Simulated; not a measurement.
# KZnF3 (001), KF faces on Ag(100): work function and capacitance, part 4 of 5

How does KZnF3 (001), KF faces on Ag(100) act as a gate dielectric or work-function layer?

Plane-wave DFT, PBE-D3(BJ), built-in PAW.

So far, work function, upper face (eV): step 2 (the bare metal) 4.24; step 3 (15 atoms, units 1) 3.05; step 6 (20 atoms, units 2) 3.07.

## (7) Single point, 20 atoms, units 2, field 0.1 V/Å

The input, input.yaml:

```yaml
crystal:
  lattice:
    - [4.05, 0.0, 0.0]
    - [0.0, 4.05, 0.0]
    - [0.0, 0.0, 35.9374263866]
  atoms:
    - { symbol: Ag, position: [0.0, 0.5, 0.2504352956] }
    - { symbol: Ag, position: [0.5, 0.0, 0.2504352956] }
    - { symbol: Ag, position: [0.0, 0.0, 0.3077889332] }
    - { symbol: Ag, position: [0.5, 0.5, 0.3077889332] }
    - { symbol: Ag, position: [0.0, 0.5, 0.3653512944] }
    - { symbol: Ag, position: [0.5, 0.0, 0.3653512944] }
    - { symbol: Ag, position: [0.0, 0.0, 0.4197918646] }
    - { symbol: Ag, position: [0.5, 0.5, 0.4249170463] }
    - { symbol: K, position: [0.0, 0.0, 0.5083281559] }
    - { symbol: F, position: [0.5, 0.5, 0.5031053007] }
    - { symbol: Zn, position: [0.5, 0.5, 0.5600329873] }
    - { symbol: F, position: [0.0, 0.5, 0.5613068055] }
    - { symbol: F, position: [0.5, 0.0, 0.5613068055] }
    - { symbol: K, position: [0.0, 0.0, 0.618081032] }
    - { symbol: F, position: [0.5, 0.5, 0.6181078491] }
    - { symbol: Zn, position: [0.5, 0.5, 0.6762107982] }
    - { symbol: F, position: [0.0, 0.5, 0.6751148702] }
    - { symbol: F, position: [0.5, 0.0, 0.6751148702] }
    - { symbol: K, position: [0.0, 0.0, 0.7288370216] }
    - { symbol: F, position: [0.5, 0.5, 0.7330758995] }
kpoints:
  mp_grid: { grid: [8, 8, 1] }
hamiltonian:
  xc: pbe
  dispersion: d3bj
scf:
  occupations: { method: fermi_dirac, width: 0.1 }
  convergence: { dr2_threshold: 1.0e-10 }
efield:
  axis: 3
  dipole_correction: true
  ramp_position: 0.97
  ramp_width: 0.06
  amplitude: 0.1
output:
  write_potential: true
  write_density: true
  volumetric_format: npy
```

Started as:

```
dft run input.yaml --threads 4 --pin off --max-ram 12288MiB --backend cpu --events-out ev --progress --plain --runs-dir out
```

Numbers of over 12 decimals in the logs are rounded to 6 here.

The log of the run:

```text
[...]
Crystal: 20 atoms, lattice volume = 589.464 Å³
Basis set: ecut = 420 eV, 11561 PW (Γ)
Bands: 152, of which v1, the nominal top of the filled ones, is band 126 counted from 1 (125 counted from 0)
Symmetry: 8 space group operations
[...]
k-points: 15 of 64
[...]
k-point 0: bands = [... 122 lower, 1.2477, 1.3167, 1.3916, 3.6472, 5.1187, 6.1136, 6.3380, 6.3380, ... 22 higher]
  k-point 1: bands = [... 122 lower, 1.1789, 1.2416, 1.5916, 3.8817, 5.3084, 5.4416, 6.3645, 6.7290, ... 22 higher]
  k-point 2: bands = [... 122 lower, 1.0020, 1.2051, 2.1918, 3.5429, 4.4975, 5.1214, 6.2620, 7.0086, ... 22 higher]
  k-point 14: bands = [... 122 lower, 3.3322, 3.4575, 3.4575, 3.5423, 3.9572, 3.9572, 4.0105, 4.0235, ... 22 higher]
[key lines of the parts left out:]
SCF converged after 17 iterations
Free energy (F): -77649.199675 eV
Fermi energy:    3.867997 eV
Dipole field:    D = 0.074562 V/Å  (p = 0.242893 e·Å, saw-weighted, corrected)
```

Elapsed: 97 s, on 4 threads of Arm Neoverse V1, shared host; peak memory 2.7 GiB; 6.4 min of CPU time.

The dipole is 0.243 e·Å.

## (8) Atoms held, 20 atoms, units 2, field -0.1 V/Å

Changes to input.yaml since step 7:

```diff
@@ -39,3 +39,3 @@
   ramp_width: 0.06
-  amplitude: 0.1
+  amplitude: -0.1
 output:
```

The log of the run:

```text
[...]
Crystal: 20 atoms, lattice volume = 589.464 Å³
Basis set: ecut = 420 eV, 11561 PW (Γ)
Bands: 152, of which v1, the nominal top of the filled ones, is band 126 counted from 1 (125 counted from 0)
Symmetry: 8 space group operations
[...]
k-points: 15 of 64
[...]
k-point 0: bands = [... 122 lower, 1.6466, 1.7267, 1.8108, 4.0665, 5.4993, 5.7639, 6.4079, 6.7524, ... 22 higher]
  k-point 1: bands = [... 122 lower, 1.5898, 1.6600, 1.9963, 4.3016, 5.7228, 5.8161, 5.9792, 6.6016, ... 22 higher]
  k-point 2: bands = [... 122 lower, 1.3759, 1.4164, 2.6009, 3.9575, 4.9191, 5.5361, 6.4791, 6.6797, ... 22 higher]
  k-point 14: bands = [... 122 lower, 3.7456, 3.8743, 3.8743, 3.9557, 4.3618, 4.3618, 4.4345, 4.4474, ... 22 higher]
[key lines of the parts left out:]
SCF converged after 20 iterations
Free energy (F): -77649.178940 eV
Fermi energy:    4.283312 eV
Dipole field:    D = -0.010885 V/Å  (p = -0.035460 e·Å, saw-weighted, corrected)
```

The job ended after 1.8 min (4 threads; peak memory 2.7 GiB; 7 min of CPU time).

The dipole is -0.0355 e·Å.

## (9) Film on the metal, relaxed, 25 atoms, units 3

System of this step: 3 units of KZnF3 (001), KF faces on Ag(100). The cell holds 25 atoms: 8 Ag, 4 K, 10 F and 3 Zn. Cell: a = 4.050 Å, b = 4.050 Å, c = 39.987 Å, α = 90.0°, β = 90.0°, γ = 90.0°. Regions: metal, 8 atoms (8 Ag); film, 17 atoms (4 K, 10 F and 3 Zn). Vacuum lies along c.

The next thickness, treated alike, to see whether the work function has settled and what the added layers screen.

The input, input.yaml:

```yaml
crystal:
  lattice:
    - [4.05, 0.0, 0.0]
    - [0.0, 4.05, 0.0]
    - [0.0, 0.0, 39.9874263866]
  atoms:
    - { symbol: Ag, position: [0.0, 0.5, 0.2250707488] }
    - { symbol: Ag, position: [0.5, 0.0, 0.2250707488] }
    - { symbol: Ag, position: [0.0, 0.0, 0.2766155046] }
    - { symbol: Ag, position: [0.5, 0.5, 0.2766155046] }
    - { symbol: Ag, position: [0.0, 0.5, 0.3281602604] }
    - { symbol: Ag, position: [0.5, 0.0, 0.3281602604] }
    - { symbol: Ag, position: [0.0, 0.0, 0.3797050163] }
    - { symbol: Ag, position: [0.5, 0.5, 0.3797050163] }
    - { symbol: K, position: [0.0, 0.0, 0.4710837403] }
    - { symbol: F, position: [0.5, 0.5, 0.4710837403] }
    - { symbol: Zn, position: [0.5, 0.5, 0.5217246588] }
    - { symbol: F, position: [0.0, 0.5, 0.5217246588] }
    - { symbol: F, position: [0.5, 0.0, 0.5217246588] }
    - { symbol: K, position: [0.0, 0.0, 0.5723655773] }
    - { symbol: F, position: [0.5, 0.5, 0.5723655773] }
    - { symbol: Zn, position: [0.5, 0.5, 0.6230064957] }
    - { symbol: F, position: [0.0, 0.5, 0.6230064957] }
    - { symbol: F, position: [0.5, 0.0, 0.6230064957] }
    - { symbol: K, position: [0.0, 0.0, 0.6736474142] }
    - { symbol: F, position: [0.5, 0.5, 0.6736474142] }
    - { symbol: Zn, position: [0.5, 0.5, 0.7242883327] }
    - { symbol: F, position: [0.0, 0.5, 0.7242883327] }
    - { symbol: F, position: [0.5, 0.0, 0.7242883327] }
    - { symbol: K, position: [0.0, 0.0, 0.7749292512] }
    - { symbol: F, position: [0.5, 0.5, 0.7749292512] }
kpoints:
  mp_grid: { grid: [8, 8, 1] }
hamiltonian:
  xc: pbe
  dispersion: d3bj
scf:
  occupations: { method: fermi_dirac, width: 0.1 }
  convergence: { dr2_threshold: 1.0e-09 }
efield:
  axis: 3
  dipole_correction: true
  ramp_position: 0.97
  ramp_width: 0.06
relax:
  f_tol: 0.01
  max_steps: 90
  constraints: [{ sites: [0, 1, 2, 3] }]
output:
  write_potential: true
  write_density: true
  volumetric_format: npy
```

The log of the run:

```text
[...]
Crystal: 25 atoms, lattice volume = 655.894 Å³
Basis set: ecut = 420 eV, 12861 PW (Γ), exchange–correlation on 60×60×540 points (8 copies of the dense FFT grid, shifted against one another)
Bands: 177, of which v1, the nominal top of the filled ones, is band 147 counted from 1 (146 counted from 0)
Symmetry: 8 space group operations
[...]
- { symbol: F, position: [0.500000, 0.0, 0.607019] }
    - { symbol: K, position: [0, 0.0, 0.658065] }
    - { symbol: F, position: [0.500000, 0.500000, 0.658753] }
    - { symbol: Zn, position: [0.500000, 0.500000, 0.710996] }
    - { symbol: F, position: [0, 0.500000, 0.709847] }
    - { symbol: F, position: [0.500000, 0.0, 0.709847] }
    - { symbol: K, position: [0, 0.0, 0.758121] }
    - { symbol: F, position: [0.500000, 0.500000, 0.762045] }
[key lines of the parts left out:]
SCF converged after 8 iterations
Free energy (F): -84936.239316 eV
Fermi energy:    4.319116 eV
Dipole field:    D = 0.028694 V/Å  (p = 0.104006 e·Å, saw-weighted, corrected)
Work function:   Φ+ = 3.0698 eV   Φ− = 4.2174 eV
```

Elapsed: 12 min, on 4 threads; peak memory 3 GiB.

The steps of the relaxation:

```
step  energy less that of the first step (eV)  largest force component (eV/Å)
   1                                   0.0000                          0.4710
   2                                  -0.0469                          0.4063
   3                                  -0.1085                          0.2165
   4                                  -0.1455                          0.0572
   5                                  -0.1656                          0.0947
   6                                  -0.1775                          0.1265
   7                                  -0.1847                          0.0595
   8                                  -0.1865                          0.0192
   9                                  -0.1865                          0.0161
  10                                  -0.1866                          0.0004
```

Forces are held to the 8 operations that the run works with; a distortion that breaks them can't arise in this run.

The atoms that moved most (Å):

```
atom     dx     dy      dz  length
 F10  0.000  0.000  -0.762   0.762
Zn11  0.000  0.000  -0.744   0.744
 F13  0.000  0.000  -0.691   0.691
 F12  0.000  0.000  -0.691   0.691
 F15  0.000  0.000  -0.682   0.682
 K24  0.000  0.000  -0.672   0.672
 K14  0.000  0.000  -0.656   0.656
 F17  0.000  0.000  -0.639   0.639
```

Running mean over 2.061 and then 4.05 Å of the planar mean; the ramp of the sawtooth is left out. Electron's electrostatic potential energy less the Fermi level against z:

```
z (Å)  electron's electrostatic potential energy less the Fermi level (eV)
  5.0                                                                 4.15
  7.5                                                                0.127
 10.0                                                                -5.60
 12.5                                                                -6.19
 15.0                                                                -4.40
 17.5                                                                -2.07
 20.0                                                                -3.23
 22.5                                                                -2.98
 25.0                                                                -3.01
 27.5                                                                -3.10
 30.0                                                                -2.23
 32.5                                                                 1.78
 35.0                                                                 3.07
```

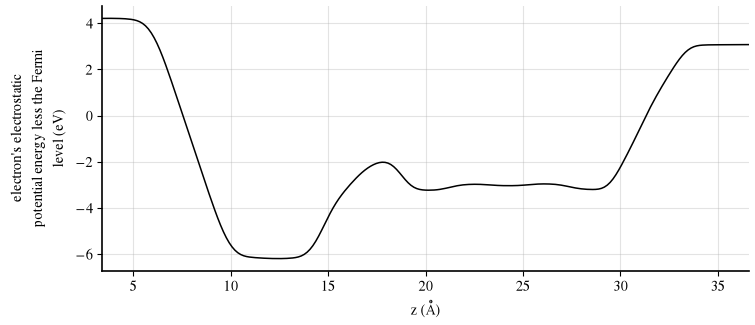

Electron's electrostatic potential energy less the Fermi level, plotted against z.

The relaxation took 10 steps and lowered the energy by 0.19 eV; the largest force on the free atoms ends at 4.1e-4 eV/Å.

By hand: a sheet of dipoles makes a step −p/(ε₀A) in the electron's potential. With e/ε₀ = 180.95 V·Å, p = 0.1040 e·Å and A = 16.40 Å², that is −180.95 × (0.1040) / 16.40 = -1.147 eV, and the two vacuum levels of the run differ by -1.148 eV.

The work function is now 3.07 eV, -1.17 eV from the bare metal.

## (10) Single point, 25 atoms, units 3, field 0.1 V/Å

The input, input.yaml:

```yaml
crystal:
  lattice:
    - [4.05, 0.0, 0.0]
    - [0.0, 4.05, 0.0]
    - [0.0, 0.0, 39.9874263866]
  atoms:
    - { symbol: Ag, position: [0.0, 0.5, 0.2250707488] }
    - { symbol: Ag, position: [0.5, 0.0, 0.2250707488] }
    - { symbol: Ag, position: [0.0, 0.0, 0.2766155046] }
    - { symbol: Ag, position: [0.5, 0.5, 0.2766155046] }
    - { symbol: Ag, position: [0.0, 0.5, 0.3283440022] }
    - { symbol: Ag, position: [0.5, 0.0, 0.3283440022] }
    - { symbol: Ag, position: [0.0, 0.0, 0.3772897828] }
    - { symbol: Ag, position: [0.5, 0.5, 0.3818896842] }
    - { symbol: K, position: [0.0, 0.0, 0.4568541998] }
    - { symbol: F, position: [0.5, 0.5, 0.452021381] }
    - { symbol: Zn, position: [0.5, 0.5, 0.5031190815] }
    - { symbol: F, position: [0.0, 0.5, 0.5044357473] }
    - { symbol: F, position: [0.5, 0.0, 0.5044357473] }
    - { symbol: K, position: [0.0, 0.0, 0.5559618954] }
    - { symbol: F, position: [0.5, 0.5, 0.5553145538] }
    - { symbol: Zn, position: [0.5, 0.5, 0.6070279006] }
    - { symbol: F, position: [0.0, 0.5, 0.6070191029] }
    - { symbol: F, position: [0.5, 0.0, 0.6070191029] }
    - { symbol: K, position: [0.0, 0.0, 0.6580648544] }
    - { symbol: F, position: [0.5, 0.5, 0.6587534941] }
    - { symbol: Zn, position: [0.5, 0.5, 0.7109958706] }
    - { symbol: F, position: [0.0, 0.5, 0.7098465098] }
    - { symbol: F, position: [0.5, 0.0, 0.7098465098] }
    - { symbol: K, position: [0.0, 0.0, 0.7581206378] }
    - { symbol: F, position: [0.5, 0.5, 0.7620449014] }
kpoints:
  mp_grid: { grid: [8, 8, 1] }
hamiltonian:
  xc: pbe
  dispersion: d3bj
scf:
  occupations: { method: fermi_dirac, width: 0.1 }
  convergence: { dr2_threshold: 1.0e-10 }
efield:
  axis: 3
  dipole_correction: true
  ramp_position: 0.97
  ramp_width: 0.06
  amplitude: 0.1
output:
  write_potential: true
  write_density: true
  volumetric_format: npy
```

The log of the run:

```text
[...]
Crystal: 25 atoms, lattice volume = 655.894 Å³
Basis set: ecut = 420 eV, 12861 PW (Γ)
Bands: 177, of which v1, the nominal top of the filled ones, is band 147 counted from 1 (146 counted from 0)
Symmetry: 8 space group operations
[...]
k-points: 15 of 64
[...]
k-point 0: bands = [... 143 lower, 1.4206, 1.4898, 1.5645, 3.8198, 5.2892, 6.1882, 6.5110, 6.5110, ... 26 higher]
  k-point 1: bands = [... 143 lower, 1.3518, 1.4145, 1.7645, 4.0543, 5.4814, 5.6124, 6.4640, 6.9020, ... 26 higher]
  k-point 2: bands = [... 143 lower, 1.2362, 1.5259, 2.3647, 3.7159, 4.6701, 5.2944, 6.4331, 7.1748, ... 26 higher]
  k-point 14: bands = [... 143 lower, 3.5054, 3.6304, 3.6304, 3.7152, 4.1302, 4.1302, 4.1833, 4.1964, ... 26 higher]
[key lines of the parts left out:]
SCF converged after 17 iterations
Free energy (F): -84936.258162 eV
Fermi energy:    4.040837 eV
Dipole field:    D = 0.073112 V/Å  (p = 0.265007 e·Å, saw-weighted, corrected)
```

Wall time 2.4 min (4 threads); peak memory 3.4 GiB.

The dipole is 0.265 e·Å.

## (11) Atoms held, 25 atoms, units 3, field -0.1 V/Å

Changes to input.yaml since step 10:

```diff
@@ -44,3 +44,3 @@
   ramp_width: 0.06
-  amplitude: 0.1
+  amplitude: -0.1
 output:
```

The log of the run:

```text
[...]
Crystal: 25 atoms, lattice volume = 655.894 Å³
Basis set: ecut = 420 eV, 12861 PW (Γ)
Bands: 177, of which v1, the nominal top of the filled ones, is band 147 counted from 1 (146 counted from 0)
Symmetry: 8 space group operations
[...]
k-points: 15 of 64
[...]
k-point 0: bands = [... 143 lower, 1.9598, 2.0399, 2.1238, 4.3791, 5.7690, 5.8759, 6.3425, 6.9041, ... 26 higher]
  k-point 1: bands = [... 143 lower, 1.9029, 1.9730, 2.3094, 4.6143, 6.0327, 6.0378, 6.1618, 6.5555, ... 26 higher]
  k-point 2: bands = [... 143 lower, 1.6867, 1.7292, 2.9140, 4.2706, 5.2319, 5.8492, 6.6150, 6.9698, ... 26 higher]
  k-point 14: bands = [... 143 lower, 4.0589, 4.1874, 4.1874, 4.2687, 4.6749, 4.6749, 4.7475, 4.7604, ... 26 higher]
[key lines of the parts left out:]
SCF converged after 23 iterations
Free energy (F): -84936.237352 eV
Fermi energy:    4.596279 eV
Dipole field:    D = -0.015677 V/Å  (p = -0.056824 e·Å, saw-weighted, corrected)
```

Elapsed: 2.9 min, on 4 threads; peak memory 3.4 GiB.

The dipole is -0.0568 e·Å.

## (12) Work function against thickness

This step: plane-wave DFT, PBE-D3(BJ), built-in PAW; work function against the film's thickness.

The runs are now put side by side.

The work function, upper face by units of the film:

```
units of the film  work function, upper face (eV)
             0.00                            4.24
             1.00                            3.05
             2.00                            3.07
             3.00                            3.07
```

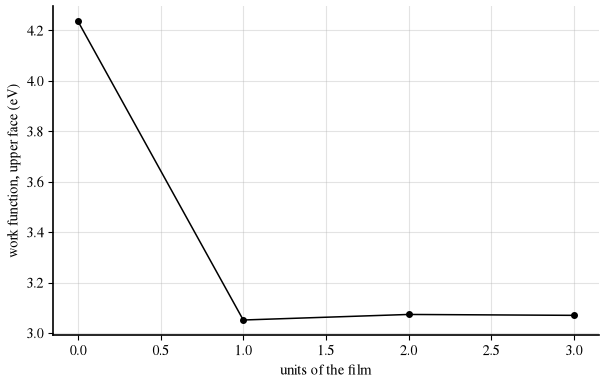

Work function, upper face, plotted against units of the film.

Table of dipole along the normal by units of the film:

```
units of the film  dipole along the normal (e·Å)
             0.00                         2.9e-4
             1.00                          0.106
             2.00                          0.104
             3.00                          0.104
```

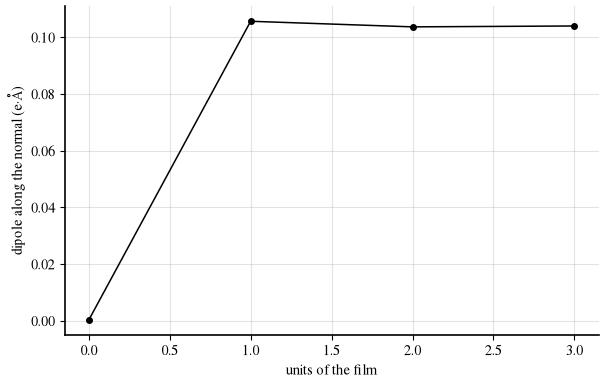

Dipole along the normal, plotted against units of the film.

[end of part 4 of 5]

[Logs are printed without paths, hosts, clocks, repeated set-up lines and the standing remarks that a program may print on its own settings, such as how far it seeks lower states.]

[Hosts, paths, dates, database ids (printed as entryN), source tags and the programs' standing remarks are cut or masked in the printed files.]

[Maps of the electrostatic potential energy from the program leave out the sawtooth potential of an applied field or a dipole correction, so their vacuum need not be flat; planar profiles and work functions include it.]
